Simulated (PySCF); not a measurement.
Run report: C₂H₆F₃InO, geometry relaxation (part 1 of 2)

System: C₂H₆F₃InO (In(OMe2)F3).
Method: PBE0-D3(BJ)/def2-SVP geometry optimisation, gas phase (PySCF 2.14.0).

It belongs to a series of runs on one base structure; here: donor: NH3 to OMe2.

Figures and captions count atoms from 1; PySCF's output counts them from 0.

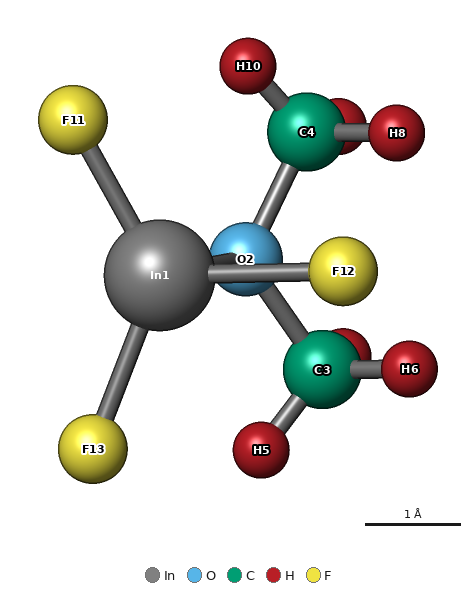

**Figure 1.** The structure as given in the input (ball-and-stick view, seen at a tilt; atoms are numbered from 1 in the order of the input). Sticks mark near contacts. Bond lengths as drawn: C–H 0.98 to 1.16 Å, C–O 1.45 to 1.50 Å, F–In 1.88 to 2.06 Å and In–O 2.28 Å.

The input:
```
{"job": {"xc": "PBE0", "basis": "def2-SVP", "d3": "d3bj", "grid": 1, "maxiter": 30, "shake": 0.03, "kind": "geom"}, "charge": 0, "multiplicity": 1}
In     0.277590    -0.454390    -1.917220
O      0.207390    -0.395820     0.363100
C     -1.154230    -0.476100     0.862580
C      1.046100     0.733650     0.870550
H     -1.573620    -1.349900     0.381760
H     -1.681920     0.447830     0.654170
H     -1.019560    -0.625220     1.973080
H      0.485350     1.686460     0.639100
H      1.056170     0.633410     2.022750
H      1.916910     0.709600     0.430490
F      2.130950    -0.306990    -2.161740
F     -0.748110     1.331650    -1.881520
F     -0.912410    -1.986280    -2.214900
```

The first line tells a small driver script what to run in PySCF; the rest is the geometry in Å.

Machine: 1 CPU thread, shared host.

Launched with:
```bash
OMP_NUM_THREADS=1 python <driver script> task.json out
```

Log:
```
step   0  E = -643.94590428  max force = 0.154014
step   1  E = -643.97181775  max force = 0.014682
step   2  E = -643.97317674  max force = 0.007306
step   3  E = -643.97357698  max force = 0.004405
step   4  E = -643.97380233  max force = 0.001783
step   5  E = -643.97408706  max force = 0.003006
step   6  E = -643.97421430  max force = 0.002077
step   7  E = -643.97436433  max force = 0.001313
step   8  E = -643.97442227  max force = 0.001864
step   9  E = -643.97451247  max force = 0.001217
step  10  E = -643.97455704  max force = 0.000661
step  11  E = -643.97460243  max force = 0.001420
step  12  E = -643.97463384  max force = 0.001523
step  13  E = -643.97472181  max force = 0.001655
step  14  E = -643.97480285  max force = 0.001464
step  15  E = -643.97490232  max force = 0.001744
step  16  E = -643.97504190  max force = 0.002165
step  17  E = -643.97516794  max force = 0.001623
step  18  E = -643.97528658  max force = 0.001515
step  19  E = -643.97533217  max force = 0.001598
step  20  E = -643.97536464  max force = 0.000917
step  21  E = -643.97538626  max force = 0.000236
step  22  E = -643.97540129  max force = 0.000262
step  23  E = -643.97542223  max force = 0.000655
step  24  E = -643.97542334  max force = 0.000600
step  25  E = -643.97542096  max force = 0.000261
step  26  E = -643.97541828  max force = 0.000143
step  27  E = -643.97541777  max force = 0.000160
optimisation converged
```

Trajectory as extended XYZ (Å, eV, eV/Å), 28 frames, from step=0 to step=27:
```
13
Properties=species:S:1:pos:R:3:forces:R:3 step=0 energy=-17522.66058
In    0.2776   -0.4544   -1.9172   -3.0593   1.1426   0.6574
O     0.2074   -0.3958    0.3631    0.8292   0.9832  -0.3301
C    -1.1542   -0.4761    0.8626    2.2212   0.1480   1.4423
C     1.0461    0.7337    0.8706   -7.9197  -0.1512   3.9713
H    -1.5736   -1.3499    0.3818   -0.4107  -0.3175  -0.1979
H    -1.6819    0.4478    0.6542   -0.4134   0.3539  -0.2399
H    -1.0196   -0.6252    1.9731   -0.6265   0.0135  -0.7764
H     0.4854    1.6865    0.6391    0.6061  -0.6810   0.0054
H     1.0562    0.6334    2.0227    0.4073   0.0631  -1.6569
H     1.9169    0.7096    0.4305    5.3195  -0.4637  -2.6176
F     2.1309   -0.3070   -2.1617    1.9663   0.1021  -0.2777
F    -0.7481    1.3317   -1.8815    0.8299  -1.3791  -0.0352
F    -0.9124   -1.9863   -2.2149    0.2500   0.1861   0.0552
13
Properties=species:S:1:pos:R:3:forces:R:3 step=1 energy=-17523.36572
In    0.2590   -0.4155   -1.8684    0.7550  -0.3509  -0.1000
O     0.2164   -0.3906    0.3617   -0.1666   0.1617   0.3326
C    -1.1216   -0.4607    0.8746    0.3589  -0.0549  -0.1360
C     0.9775    0.7179    0.8637   -0.5753  -0.3649  -0.1016
H    -1.5786   -1.3248    0.3779   -0.1461   0.0310  -0.0066
H    -1.6602    0.4677    0.6333   -0.0810  -0.0234  -0.0700
H    -1.1027   -0.6179    1.9635    0.0825  -0.0183   0.0059
H     0.4532    1.6545    0.6229    0.1115   0.0978  -0.1300
H     1.0561    0.6199    1.9526    0.2528  -0.0291   0.1246
H     1.9428    0.6502    0.3552    0.2114   0.1694   0.0945
F     2.2035   -0.2410   -2.1505   -0.4644  -0.1044   0.0881
F    -0.7268    1.2458   -1.8056   -0.3337   0.7008  -0.0495
F    -0.8879   -1.9576   -2.1586   -0.0051  -0.2148  -0.0518
13
Properties=species:S:1:pos:R:3:forces:R:3 step=2 energy=-17523.40270
In    0.2641   -0.4150   -1.8755   -0.2361   0.3757  -0.0082
O     0.2092   -0.3876    0.3653   -0.0013   0.1040   0.0292
C    -1.1228   -0.4661    0.8710    0.0782  -0.0074  -0.0391
C     0.9667    0.7121    0.8756   -0.0457  -0.1361  -0.1208
H    -1.5957   -1.3265    0.3791   -0.0024   0.0252  -0.0088
H    -1.6728    0.4575    0.6297   -0.0225  -0.0202  -0.0147
H    -1.0936   -0.6251    1.9585   -0.0005  -0.0054   0.0446
H     0.4632    1.6592    0.6298    0.0141   0.0495  -0.0585
H     1.0673    0.6132    1.9645    0.0735  -0.0408   0.0787
H     1.9510    0.6643    0.3841   -0.0947   0.0351   0.0944
F     2.1969   -0.2578   -2.1269   -0.1267  -0.0590   0.0269
F    -0.7347    1.2982   -1.8603    0.2503  -0.3330  -0.0253
F    -0.8682   -1.9786   -2.1724    0.1138   0.0124   0.0015
13
Properties=species:S:1:pos:R:3:forces:R:3 step=3 energy=-17523.41359
In    0.2668   -0.4076   -1.8801   -0.2265   0.0840   0.0198
O     0.2019   -0.3794    0.3638    0.0343   0.0646  -0.0474
C    -1.1271   -0.4667    0.8674    0.0119  -0.0204   0.0354
C     0.9580    0.7125    0.8828    0.0434  -0.0163   0.0137
H    -1.5988   -1.3259    0.3726    0.0181   0.0005  -0.0060
H    -1.6868    0.4519    0.6289   -0.0025   0.0040   0.0090
H    -1.0944   -0.6304    1.9555   -0.0325   0.0073   0.0015
H     0.4640    1.6669    0.6380   -0.0025  -0.0071   0.0077
H     1.0681    0.6034    1.9734   -0.0123  -0.0058  -0.0257
H     1.9459    0.6733    0.4004   -0.0763  -0.0208   0.0244
F     2.1936   -0.2699   -2.1092    0.1203  -0.0373  -0.0077
F    -0.7088    1.2977   -1.8915    0.0599  -0.0236  -0.0252
F    -0.8518   -1.9779   -2.1797    0.0647  -0.0290   0.0004
13
Properties=species:S:1:pos:R:3:forces:R:3 step=4 energy=-17523.41972
In    0.2762   -0.4009   -1.8867   -0.0778  -0.0239   0.0392
O     0.1925   -0.3663    0.3610   -0.0281   0.0134  -0.0789
C    -1.1345   -0.4663    0.8644   -0.0223  -0.0448   0.0188
C     0.9458    0.7158    0.8935    0.0917   0.0388   0.0461
H    -1.5979   -1.3256    0.3624    0.0048  -0.0097   0.0015
H    -1.7044    0.4477    0.6317    0.0088   0.0174   0.0142
H    -1.1051   -0.6372    1.9521   -0.0127   0.0096  -0.0164
H     0.4586    1.6762    0.6569   -0.0127  -0.0173   0.0357
H     1.0585    0.5916    1.9824   -0.0393   0.0178  -0.0213
H     1.9337    0.6790    0.4152   -0.0132  -0.0171  -0.0124
F     2.2104   -0.2953   -2.0866    0.0819  -0.0280   0.0001
F    -0.6742    1.3091   -1.9400   -0.0130   0.0857  -0.0282
F    -0.8290   -1.9798   -2.1841    0.0319  -0.0417   0.0016
13
Properties=species:S:1:pos:R:3:forces:R:3 step=5 energy=-17523.42747
In    0.3072   -0.3882   -1.8993    0.1294  -0.1413   0.0724
O     0.1659   -0.3333    0.3489   -0.0734  -0.0150  -0.1074
C    -1.1577   -0.4667    0.8490   -0.0525  -0.0426   0.0115
C     0.9165    0.7264    0.9206    0.1048   0.0669   0.0755
H    -1.6045   -1.3248    0.3302    0.0047  -0.0103  -0.0005
H    -1.7472    0.4405    0.6370    0.0205   0.0201   0.0142
H    -1.1300   -0.6572    1.9337    0.0111   0.0030  -0.0222
H     0.4409    1.6991    0.7120   -0.0302  -0.0230   0.0490
H     1.0249    0.5654    2.0049   -0.0608   0.0299  -0.0073
H     1.9067    0.6978    0.4523    0.0694  -0.0168  -0.0628
F     2.2557   -0.3610   -2.0140   -0.0039   0.0070   0.0112
F    -0.5806    1.3391   -2.0665   -0.0975   0.1546  -0.0335
F    -0.7672   -1.9893   -2.1866   -0.0216  -0.0325  -0.0003
13
Properties=species:S:1:pos:R:3:forces:R:3 step=6 energy=-17523.43093
In    0.3178   -0.3857   -1.9005    0.1068  -0.0825   0.0495
O     0.1569   -0.3206    0.3411   -0.0565   0.0054  -0.0666
C    -1.1655   -0.4648    0.8411   -0.0308  -0.0161   0.0022
C     0.9113    0.7296    0.9286    0.0630   0.0179   0.0500
H    -1.6085   -1.3188    0.3125   -0.0032  -0.0064   0.0000
H    -1.7569    0.4442    0.6422    0.0108   0.0081   0.0091
H    -1.1360   -0.6673    1.9233    0.0146  -0.0058  -0.0129
H     0.4374    1.7057    0.7346   -0.0201  -0.0092   0.0290
H     1.0115    0.5543    2.0111   -0.0315   0.0205   0.0015
H     1.9021    0.7005    0.4606    0.0550  -0.0015  -0.0412
F     2.2690   -0.3660   -1.9830   -0.0199   0.0200   0.0112
F    -0.5724    1.3397   -2.1099   -0.0599   0.0603  -0.0260
F    -0.7361   -2.0028   -2.1793   -0.0283  -0.0108  -0.0060
13
Properties=species:S:1:pos:R:3:forces:R:3 step=7 energy=-17523.43501
In    0.3318   -0.3847   -1.9023    0.0271  -0.0076  -0.0090
O     0.1428   -0.2996    0.3266   -0.0060   0.0560   0.0118
C    -1.1775   -0.4584    0.8297    0.0303   0.0280   0.0023
C     0.9094    0.7310    0.9411   -0.0250  -0.0649  -0.0150
H    -1.6216   -1.3005    0.2830   -0.0042   0.0030  -0.0021
H    -1.7680    0.4572    0.6606   -0.0047  -0.0105  -0.0018
H    -1.1383   -0.6878    1.9056    0.0024  -0.0183   0.0067
H     0.4387    1.7135    0.7756    0.0044   0.0138  -0.0109
H     0.9966    0.5317    2.0199    0.0234  -0.0120   0.0095
H     1.9009    0.7014    0.4701   -0.0080   0.0129   0.0056
F     2.2846   -0.3427   -1.9343   -0.0152   0.0310   0.0090
F    -0.5889    1.3201   -2.1845    0.0002  -0.0675   0.0008
F    -0.6798   -2.0333   -2.1690   -0.0247   0.0360  -0.0069
13
Properties=species:S:1:pos:R:3:forces:R:3 step=8 energy=-17523.43659
In    0.3291   -0.3858   -1.9029   -0.0155   0.0317  -0.0340
O     0.1408   -0.2948    0.3221    0.0064   0.0571   0.0346
C    -1.1774   -0.4540    0.8304    0.0434   0.0286  -0.0013
C     0.9163    0.7270    0.9416   -0.0402  -0.0731  -0.0295
H    -1.6272   -1.2886    0.2769   -0.0067   0.0052  -0.0003
H    -1.7647    0.4660    0.6747   -0.0100  -0.0125  -0.0024
H    -1.1327   -0.6963    1.9032   -0.0018  -0.0157   0.0108
H     0.4474    1.7124    0.7882    0.0127   0.0161  -0.0179
H     1.0052    0.5189    2.0187    0.0386  -0.0192   0.0056
H     1.9052    0.6966    0.4635   -0.0322   0.0170   0.0242
F     2.2809   -0.3104   -1.9287   -0.0031   0.0265   0.0085
F    -0.6246    1.3006   -2.1984    0.0277  -0.0958   0.0066
F    -0.6678   -2.0438   -2.1672   -0.0194   0.0341  -0.0048
13
Properties=species:S:1:pos:R:3:forces:R:3 step=9 energy=-17523.43905
In    0.3204   -0.3846   -1.9119   -0.0626   0.0409  -0.0580
O     0.1317   -0.2758    0.3081    0.0053   0.0389   0.0425
C    -1.1778   -0.4395    0.8357    0.0401   0.0025  -0.0068
C     0.9342    0.7121    0.9462   -0.0275  -0.0472  -0.0374
H    -1.6476   -1.2496    0.2623   -0.0043   0.0062   0.0010
H    -1.7587    0.4906    0.7252   -0.0114  -0.0085  -0.0019
H    -1.1142   -0.7246    1.8970   -0.0085  -0.0029   0.0103
H     0.4752    1.7087    0.8395    0.0132   0.0062  -0.0179
H     1.0416    0.4661    2.0138    0.0437  -0.0271  -0.0073
H     1.9118    0.6869    0.4435   -0.0573   0.0140   0.0383
F     2.2667   -0.2103   -1.9097    0.0110   0.0137   0.0049
F    -0.7207    1.2380   -2.2594    0.0587  -0.0591   0.0261
F    -0.6319   -2.0701   -2.1679   -0.0007   0.0224   0.0061
13
Properties=species:S:1:pos:R:3:forces:R:3 step=10 energy=-17523.44026
In    0.3165   -0.3785   -1.9148   -0.0322   0.0141  -0.0340
O     0.1312   -0.2776    0.3075   -0.0119   0.0058   0.0146
C    -1.1762   -0.4425    0.8385    0.0183  -0.0088   0.0005
C     0.9360    0.7065    0.9449   -0.0048  -0.0060  -0.0149
H    -1.6483   -1.2512    0.2651    0.0010   0.0027  -0.0014
H    -1.7591    0.4867    0.7309   -0.0032  -0.0006   0.0013
H    -1.1108   -0.7301    1.8993   -0.0035   0.0023   0.0043
H     0.4760    1.7037    0.8467    0.0061  -0.0010   0.0021
H     1.0574    0.4529    2.0094    0.0220  -0.0161  -0.0051
H     1.9088    0.6881    0.4345   -0.0277   0.0045   0.0167
F     2.2625   -0.1997   -1.9136    0.0098   0.0066   0.0040
F    -0.7192    1.2471   -2.2500    0.0260  -0.0120   0.0074
F    -0.6444   -2.0575   -2.1762    0.0001   0.0086   0.0046
13
Properties=species:S:1:pos:R:3:forces:R:3 step=11 energy=-17523.44149
In    0.3125   -0.3564   -1.9276    0.0365  -0.0382   0.0190
O     0.1213   -0.2700    0.2982   -0.0292  -0.0188  -0.0322
C    -1.1778   -0.4486    0.8408   -0.0251  -0.0286   0.0049
C     0.9365    0.6915    0.9509    0.0403   0.0449   0.0249
H    -1.6548   -1.2474    0.2577    0.0020  -0.0043  -0.0019
H    -1.7668    0.4793    0.7574    0.0081   0.0077   0.0058
H    -1.1016   -0.7563    1.8956    0.0051   0.0059  -0.0077
H     0.4761    1.6922    0.8985   -0.0124  -0.0177   0.0258
H     1.0913    0.3977    2.0009   -0.0147   0.0018  -0.0014
H     1.8957    0.6962    0.4187    0.0285  -0.0095  -0.0262
F     2.2584   -0.1694   -1.8985    0.0038  -0.0040  -0.0050
F    -0.7084    1.2700   -2.2744   -0.0388   0.0730  -0.0083
F    -0.6519   -2.0310   -2.1959   -0.0040  -0.0122   0.0023
13
Properties=species:S:1:pos:R:3:forces:R:3 step=12 energy=-17523.44235
In    0.3035   -0.3331   -1.9377    0.0461  -0.0311   0.0401
O     0.1159   -0.2658    0.2892   -0.0278  -0.0228  -0.0443
C    -1.1764   -0.4559    0.8429   -0.0325  -0.0253   0.0058
C     0.9429    0.6766    0.9542    0.0358   0.0461   0.0365
H    -1.6593   -1.2448    0.2513    0.0052  -0.0054  -0.0029
H    -1.7676    0.4724    0.7825    0.0100   0.0081   0.0077
H    -1.0890   -0.7817    1.8914    0.0088   0.0041  -0.0086
H     0.4792    1.6770    0.9446   -0.0143  -0.0179   0.0308
H     1.1240    0.3486    1.9897   -0.0250   0.0075   0.0053
H     1.8894    0.7017    0.4014    0.0446  -0.0129  -0.0387
F     2.2495   -0.1381   -1.8965   -0.0098  -0.0114  -0.0133
F    -0.7158    1.2947   -2.2792   -0.0423   0.0783  -0.0180
F    -0.6656   -2.0038   -2.2115    0.0013  -0.0173  -0.0003
13
Properties=species:S:1:pos:R:3:forces:R:3 step=13 energy=-17523.44474
In    0.2693   -0.2276   -1.9755    0.0513  -0.0001   0.0851
O     0.0899   -0.2368    0.2511   -0.0213   0.0093  -0.0477
C    -1.1723   -0.4856    0.8450   -0.0541  -0.0330   0.0048
C     0.9640    0.6148    0.9747    0.0324   0.0197   0.0438
H    -1.6772   -1.2282    0.2133    0.0047  -0.0064  -0.0033
H    -1.7725    0.4381    0.8912    0.0156   0.0047   0.0067
H    -1.0355   -0.8946    1.8586    0.0130  -0.0086  -0.0115
H     0.4961    1.5975    1.1485   -0.0110  -0.0119   0.0216
H     1.2336    0.1438    1.9330   -0.0368   0.0167   0.0219
H     1.8614    0.7307    0.3568    0.0678  -0.0065  -0.0472
F     2.2146   -0.0182   -1.8815   -0.0272  -0.0265  -0.0437
F    -0.7357    1.4062   -2.3271   -0.0431   0.0654  -0.0235
F    -0.7052   -1.8923   -2.2658    0.0087  -0.0227  -0.0069
13
Properties=species:S:1:pos:R:3:forces:R:3 step=14 energy=-17523.44695
In    0.2462   -0.1702   -1.9884    0.0271   0.0399   0.0753
O     0.0828   -0.2245    0.2372    0.0148   0.0354  -0.0247
C    -1.1668   -0.5054    0.8441   -0.0287  -0.0158   0.0040
C     0.9771    0.5868    0.9853   -0.0144  -0.0229   0.0178
H    -1.6789   -1.2259    0.1928    0.0058  -0.0014  -0.0050
H    -1.7699    0.4128    0.9391    0.0095  -0.0010   0.0061
H    -1.0082   -0.9526    1.8379    0.0110  -0.0158  -0.0076
H     0.5093    1.5531    1.2336    0.0005   0.0042   0.0053
H     1.2732    0.0603    1.9061   -0.0238   0.0098   0.0210
H     1.8573    0.7419    0.3501    0.0397  -0.0062  -0.0294
F     2.1939    0.0240   -1.9039   -0.0364  -0.0216  -0.0389
F    -0.7469    1.4765   -2.3265   -0.0156   0.0082  -0.0176
F    -0.7384   -1.8288   -2.2852    0.0104  -0.0128  -0.0062
```

The PBE0-D3(BJ)/def2-SVP geometry optimisation behind this (13 atoms in its input) took 4.3 min of wall time on one thread of Arm Neoverse V2, with a peak memory of 0.6 GiB. The machine was shared with other jobs.
